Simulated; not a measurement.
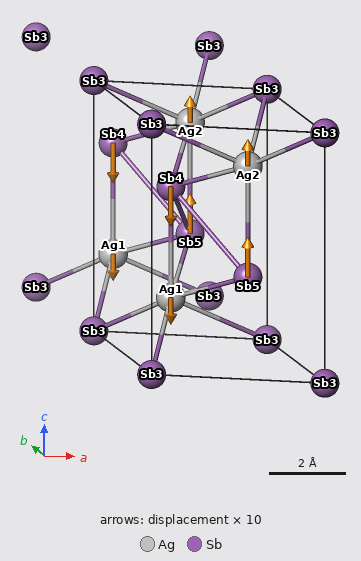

A relaxation of a crystal of Ag2Sb3 (built on the A-type sesquioxide_164 type). The starting structure is drawn; orange arrows show the displacements (the part carried along by the change of the cell is left out), magnified 10 times.

The picture is a ball-and-stick view of the cell of the calculation, repeated 1 × 2 × 1 with one cell outlined, seen slightly off an axis.

Case: A-type sesquioxide type (P-3m1, No. 164).

These are results of DFT PBE, scalar-relativistic, plane waves, PAW, not measurements. (plane-wave cutoff 420 eV; k-point mesh 12 × 12 × 6; occupations gaussian; smearing width 0.1 eV; no spin polarisation; cell and atoms relaxed; force threshold 0.01 eV/Å; at most 80 steps)

**Which element moves most?**

Antimony: up to 0.11 Å, against 0.07 Å for silver.

**Describe the change and its energy.**

The largest moves relative to the cell, 0.11 Å, are those of Sb4 and Sb5. Sb4 goes along −c. Largest moves by element: Sb 0.11 Å, Ag 0.07 Å. The drawn cell changes as follows: a = b 4.662 → 4.553 Å (−2.3 %), c 6.854 → 7.165 Å (+4.5 %); the volume changes by −0.3 %. Near-neighbour distances that change, for instance: Sb4–Sb5 3.352 → 3.224 Å, Ag1–Sb4 3.041 → 3.142 Å, Ag1–Sb3 3.027 → 2.966 Å, Ag1–Sb5 2.886 → 2.922 Å. The space group stays P-3m1 (No. 164). The energy falls by 4.0 meV per atom in 5 accepted moves (8 points after the start). Largest force component: 0.03 eV/Å at the start, 0.00048 eV/Å at the end. Pressure: −0.06 GPa at the start and 0.01 GPa at the end. The line search rejected the trial steps at points 3, 5 of the run, counted from 0. At 1 point the geometry stayed and the basis and grid were re-selected for the new cell (energy shift of 0.1 meV per atom at most each time).

Time and hardware: the PBE cell relaxation behind this (5 atoms in its input) took 6.2 min on one thread of Arm Neoverse V1, with a peak memory of 0.67 GiB. The command was `dft run input.yaml --threads 1 --pin off --max-ram 2560MiB --backend cpu --events-out ev --progress --plain --runs-dir out`. The host was shared, so the time is rough. The program was a development build.
